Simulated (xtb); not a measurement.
**Run report: C2H8PSi2, geometry relaxation (part 1 of 4)**

System: C2H8PSi2, multiplicity 2, SMILES C=[C][SiH2][SiH2]P.
Method: GFN1-xTB (xtb 6.7.1).

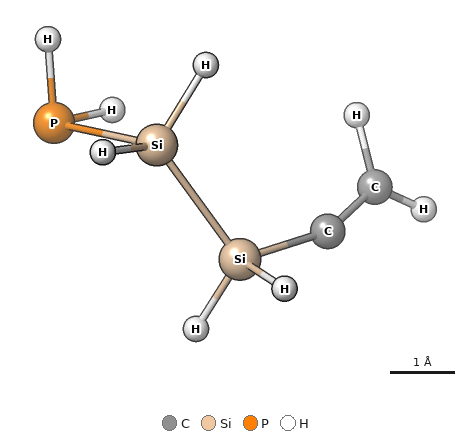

Fig. 1: The structure as given in the input (ball-and-stick view, seen at a tilt).

### Input (coord)
```
$coord
     -3.859160897188     -0.655111355624      3.466589192058  c
     -1.699014964129     -1.670593483214      2.840333954358  c
      1.237619433540     -2.166722179973      1.195799794402  si
      1.531717510315     -0.222231792256     -2.743863435695  si
      2.951601028575      3.998792760537     -1.870318637326  p
     -4.693021446941      0.816701836541      2.048349735527  h
     -4.844634173919     -0.961303679597      5.087010446664  h
      3.291865114576     -1.897549590782      2.728594448608  h
      1.173822279573     -5.093246542875      0.418347569470  h
      3.358723624865     -1.092412878124     -4.635460389185  h
     -0.967256316890      0.118996054068     -3.916419598764  h
      1.774622906375      4.936210301919     -3.911392927273  h
      1.011230243810      4.560098111334     -0.366417895565  h
$end
```

### File detailed.inp
```
$chrg 0
$spin 1
$end
```

Launch command:
```bash
xtb coord --ohess crude --input detailed.inp --gfn 1 | tee xtb.out
```

### Log
```
* xtb version 6.7.1
   ID    Z sym.   atoms
    1    6 c      1, 2
    2   14 si     3, 4
    3   15 p      5
    4    1 h      6-13

           -------------------------------------------------
          |                Calculation Setup                |
           -------------------------------------------------

          program call               : xtb coord --ohess crude --input detailed.inp --gfn 1
          coordinate file            : coord
          omp threads                :                     1

           -------------------------------------------------
          |                 G F N 1 - x T B                 |
           -------------------------------------------------

      * Hamiltonian:
        H0-scaling (s, p, d)           1.850000    2.250000    2.000000
        zeta-weighting                 0.000000
      * Dispersion:
        s8                             2.400000
        a1                             0.630000
        a2                             5.000000
        s9                             0.000000
      * Repulsion:
        kExp                           1.500000
        rExp                           1.000000
      * Coulomb:
        alpha                          2.000000
        third order                    atomic
        anisotropic                    false
      * Halogen bond correction:
        rad-scale                      1.300000
        damping                        0.440000

          ...................................................
          :                      SETUP                      :
          :.................................................:
          :  # basis functions                  54          :
          :  # atomic orbitals                  51          :
          :  # shells                           29          :
          :  # electrons                        29          :
          :  # halogen bonds                     0          :
          :  max. iterations                   250          :
          :  Hamiltonian                  GFN1-xTB          :
          :  restarted?                      false          :
          :  GBSA solvation                  false          :
          :  PC potential                    false          :
          :  electronic temp.          300.0000000     K    :
          :  accuracy                    1.0000000          :
          :  -> integral cutoff          0.2500000E+02      :
          :  -> integral neglect         0.1000000E-07      :
          :  -> SCF convergence          0.1000000E-05 Eh   :
          :  -> wf. convergence          0.2000000E-04 e    :
          :  Broyden damping             0.4000000          :
          :  net charge                          0          :
          :  unpaired electrons                  1          :
          ...................................................

 iter      E             dE          RMSdq      gap      omega  full diag
   1    -14.8700191 -0.148700E+02  0.632E+00    2.18       0.0  T
   2    -14.9219081 -0.518889E-01  0.399E+00    2.20       1.0  T
   3    -14.8533687  0.685393E-01  0.215E+00    2.12       1.0  T
   4    -14.9268003 -0.734316E-01  0.783E-01    2.13       1.0  T
   5    -14.9386938 -0.118935E-01  0.139E-01    2.17       1.0  T
   6    -14.9390653 -0.371510E-03  0.442E-02    2.16       1.0  T
   7    -14.9390815 -0.162312E-04  0.969E-03    2.16       2.9  T
   8    -14.9390820 -0.490485E-06  0.678E-03    2.16       4.1  T
   9    -14.9390824 -0.341861E-06  0.134E-03    2.16      20.7  T
  10    -14.9390824 -0.123413E-07  0.624E-04    2.16      44.5  T
  11    -14.9390824 -0.412028E-08  0.933E-05    2.16     297.3  T
  12    -14.9390824 -0.460503E-10  0.355E-05    2.16     780.7  T

   *** convergence criteria satisfied after 12 iterations ***

         #    Occupation            Energy/Eh            Energy/eV
      -------------------------------------------------------------
         1        2.0000           -0.7356633             -20.0184
       ...           ...                  ...                  ...
         9        2.0000           -0.4776764             -12.9982
        10        2.0000           -0.4709277             -12.8146
        11        2.0000           -0.4609123             -12.5421
        12        2.0000           -0.4498610             -12.2413
        13        2.0000           -0.4242888             -11.5455
        14        2.0000           -0.3939417             -10.7197
        15        1.0000           -0.3593817              -9.7793 (HOMO)
        16                         -0.2800152              -7.6196 (LUMO)
        17                         -0.2469169              -6.7190
        18                         -0.2389330              -6.5017
        19                         -0.1920462              -5.2258
        20                         -0.1837534              -5.0002
       ...                                ...                  ...
        51                          1.8530381              50.4237
      -------------------------------------------------------------
                  HL-Gap            0.0793665 Eh            2.1597 eV
             Fermi-level           -0.3481801 Eh           -9.4745 eV

 SCC (total)                   0 d,  0 h,  0 min,  0.051 sec
 SCC setup                      ...        0 min,  0.000 sec (  0.487%)
 Dispersion                     ...        0 min,  0.000 sec (  0.199%)
 classical contributions        ...        0 min,  0.000 sec (  0.121%)
 integral evaluation            ...        0 min,  0.011 sec ( 21.887%)
 iterations                     ...        0 min,  0.015 sec ( 29.914%)
 molecular gradient             ...        0 min,  0.024 sec ( 46.099%)
 printout                       ...        0 min,  0.001 sec (  1.220%)

         :::::::::::::::::::::::::::::::::::::::::::::::::::::
         ::                     SUMMARY                     ::
         :::::::::::::::::::::::::::::::::::::::::::::::::::::
         :: total energy             -14.749726478499 Eh    ::
         :: gradient norm              0.153321309799 Eh/a0 ::
         :: HOMO-LUMO gap              2.159671835919 eV    ::
         ::.................................................::
         :: SCC energy               -14.939082381645 Eh    ::
         :: -> electrostatic           0.005630187233 Eh    ::
         :: repulsion energy           0.195068938115 Eh    ::
         :: dispersion energy         -0.005713034969 Eh    ::
         :: halogen bond corr.         0.000000000000 Eh    ::
         :: add. restraining           0.000000000000 Eh    ::
         :: total charge               0.000000000000 e     ::
         :::::::::::::::::::::::::::::::::::::::::::::::::::::

      -----------------------------------------------------------
     |                   =====================                   |
     |                        A N C O P T                        |
     |                   =====================                   |
     |               Approximate Normal Coordinate               |
     |                Rational Function Optimizer                |
      -----------------------------------------------------------
      -----------------------------------------------------------
     |                   =====================                   |
     |                        A N C O P T                        |
     |                   =====================                   |
     |               Approximate Normal Coordinate               |
     |                Rational Function Optimizer                |
      -----------------------------------------------------------

          ...................................................
          :                      SETUP                      :
          :.................................................:
          :   optimization level             crude          :
          :   max. optcycles                   200          :
          :   ANC micro-cycles                  20          :
          :   degrees of freedom                33          :
          :.................................................:
          :   RF solver                   davidson          :
          :   write xtbopt.log                true          :
          :   linear?                        false          :
          :   energy convergence         0.5000000E-03 Eh   :
          :   grad. convergence          0.1000000E-01 Eh/α :
          :   maxmium RF displ.          1.0000000          :
          :   Hlow (freq-cutoff)         0.1000000E-01      :
          :   Hmax (freq-cutoff)         5.0000000          :
          :   S6 in model hess.         20.0000000          :
          ...................................................

generating ANC from exact Hessian ...
Using Lindh-Hessian (1995)
 Shifting diagonal of input Hessian by    1.0321368129678899E-002
 Lowest  eigenvalues of input Hessian
    0.010000    0.010075    0.000000    0.000000    0.000000    0.000000
    0.000000    0.000000    0.010547    0.010693    0.010860    0.010945
    0.011285    0.011849    0.012006    0.012177    0.012574    0.013904
 Highest eigenvalues
    0.712131    0.810869    0.841401    0.898783    1.284074    1.981402

........................................................................
.............................. CYCLE    1 ..............................
........................................................................

 iter      E             dE          RMSdq      gap      omega  full diag
   1    -14.9390824 -0.149391E+02  0.927E-06    2.16       0.0  T
   2    -14.9390824 -0.854428E-12  0.621E-06    2.16    4463.5  T
   3    -14.9390824 -0.843769E-12  0.194E-06    2.16   14271.9  T
     SCC iter.                  ...        0 min,  0.004 sec
     gradient                   ...        0 min,  0.023 sec
 * total energy  :   -14.7497265 Eh     change       -0.1634071E-10 Eh
   gradient norm :     0.1533193 Eh/α   predicted     0.0000000E+00 (-100.00%)
   displ. norm   :     0.5073245 α      lambda       -0.4915023E-01
   maximum displ.:     0.2824564 α      in ANC's #21, #20, #24, ...

........................................................................
.............................. CYCLE    2 ..............................
........................................................................

 iter      E             dE          RMSdq      gap      omega  full diag
   1    -14.9538312 -0.149538E+02  0.480E-01    2.15       0.0  T
   2    -14.9558372 -0.200596E-02  0.300E-01    2.16       1.0  T
   3    -14.9576427 -0.180545E-02  0.128E-01    2.16       1.0  T
   4    -14.9577003 -0.576591E-04  0.382E-02    2.16       1.0  T
   5    -14.9577070 -0.664485E-05  0.147E-02    2.16       1.9  T
   6    -14.9577088 -0.185217E-05  0.305E-03    2.16       9.1  T
   7    -14.9577089 -0.501609E-07  0.709E-04    2.16      39.1  T
   8    -14.9577089 -0.118339E-08  0.216E-04    2.16     128.4  T
   9    -14.9577089 -0.163778E-09  0.819E-05    2.16     338.5  T
  10    -14.9577089 -0.267413E-10  0.112E-05    2.16    2470.9  T
     SCC iter.                  ...        0 min,  0.010 sec
     gradient                   ...        0 min,  0.023 sec
 * total energy  :   -14.7724740 Eh     change       -0.2274749E-01 Eh
   gradient norm :     0.0765108 Eh/α   predicted    -0.3090022E-01 (  35.84%)
   displ. norm   :     0.3663353 α      lambda       -0.2193126E-01
   maximum displ.:     0.2079999 α      in ANC's #21, #20, #8, ...

........................................................................
.............................. CYCLE    3 ..............................
........................................................................

 iter      E             dE          RMSdq      gap      omega  full diag
   1    -14.9495701 -0.149496E+02  0.229E-01    2.16       0.0  T
   2    -14.9498239 -0.253792E-03  0.186E-01    2.17       1.0  T
   3    -14.9500181 -0.194185E-03  0.827E-02    2.16       1.0  T
   4    -14.9500419 -0.237822E-04  0.185E-02    2.16       1.5  T
   5    -14.9500425 -0.604172E-06  0.597E-03    2.16       4.6  T
   6    -14.9500430 -0.470973E-06  0.992E-04    2.16      28.0  T
   7    -14.9500430 -0.428765E-08  0.322E-04    2.16      86.0  T
   8    -14.9500430 -0.423503E-09  0.159E-04    2.16     174.6  T
   9    -14.9500430 -0.908660E-10  0.472E-05    2.16     587.5  T
     SCC iter.                  ...        0 min,  0.010 sec
     gradient                   ...        0 min,  0.022 sec
 * total energy  :   -14.7772664 Eh     change       -0.4792404E-02 Eh
   gradient norm :     0.0370277 Eh/α   predicted    -0.1243723E-01 ( 159.52%)
   displ. norm   :     0.2336941 α      lambda       -0.4571944E-02
   maximum displ.:     0.1226677 α      in ANC's #13, #16, #12, ...

........................................................................
.............................. CYCLE    4 ..............................
........................................................................

 iter      E             dE          RMSdq      gap      omega  full diag
   1    -14.9533639 -0.149534E+02  0.832E-02    2.17       0.0  T
   2    -14.9534036 -0.397128E-04  0.454E-02    2.18       1.0  T
   3    -14.9534053 -0.170641E-05  0.194E-02    2.18       1.4  T
   4    -14.9534067 -0.142292E-05  0.786E-03    2.18       3.5  T
   5    -14.9534069 -0.143946E-06  0.272E-03    2.18      10.2  T
   6    -14.9534070 -0.870685E-07  0.124E-03    2.18      22.4  T
   7    -14.9534070 -0.229225E-07  0.109E-04    2.18     255.5  T
   8    -14.9534070 -0.915907E-10  0.360E-05    2.18     770.4  T
     SCC iter.                  ...        0 min,  0.009 sec
     gradient                   ...        0 min,  0.023 sec
 * total energy  :   -14.7794034 Eh     change       -0.2136997E-02 Eh
   gradient norm :     0.0136744 Eh/α   predicted    -0.2410815E-02 (  12.81%)
   displ. norm   :     0.2435281 α      lambda       -0.1636575E-02
   maximum displ.:     0.1653812 α      in ANC's #4, #9, #13, ...

........................................................................
.............................. CYCLE    5 ..............................
........................................................................

 iter      E             dE          RMSdq      gap      omega  full diag
   1    -14.9507358 -0.149507E+02  0.782E-02    2.10       0.0  T
   2    -14.9508070 -0.711683E-04  0.607E-02    2.10       1.0  T
   3    -14.9508844 -0.774386E-04  0.163E-02    2.11       1.7  T
   4    -14.9508847 -0.292751E-06  0.606E-03    2.11       4.6  T
   5    -14.9508848 -0.799991E-07  0.275E-03    2.11      10.1  T
   6    -14.9508848 -0.619220E-07  0.617E-04    2.11      45.0  T
   7    -14.9508848 -0.291269E-08  0.143E-04    2.11     194.3  T
   8    -14.9508848 -0.854854E-10  0.319E-05    2.11     870.2  T
     SCC iter.                  ...        0 min,  0.013 sec
     gradient                   ...        0 min,  0.039 sec
 * total energy  :   -14.7784251 Eh     change        0.9782317E-03 Eh
   gradient norm :     0.0221189 Eh/α   predicted    -0.8668154E-03 (-188.61%)
   displ. norm   :     0.2559324 α      lambda       -0.3837141E-02
   maximum displ.:     0.1611234 α      in ANC's #4, #5, #6, ...

........................................................................
.............................. CYCLE    6 ..............................
........................................................................
```

Time and hardware: the xtb run behind this (13 atoms in its input) needed 3.8 s on one thread of Intel Xeon at 2.5 GHz (Skylake/Cascade Lake). The host was shared with other jobs, which can slow a run.
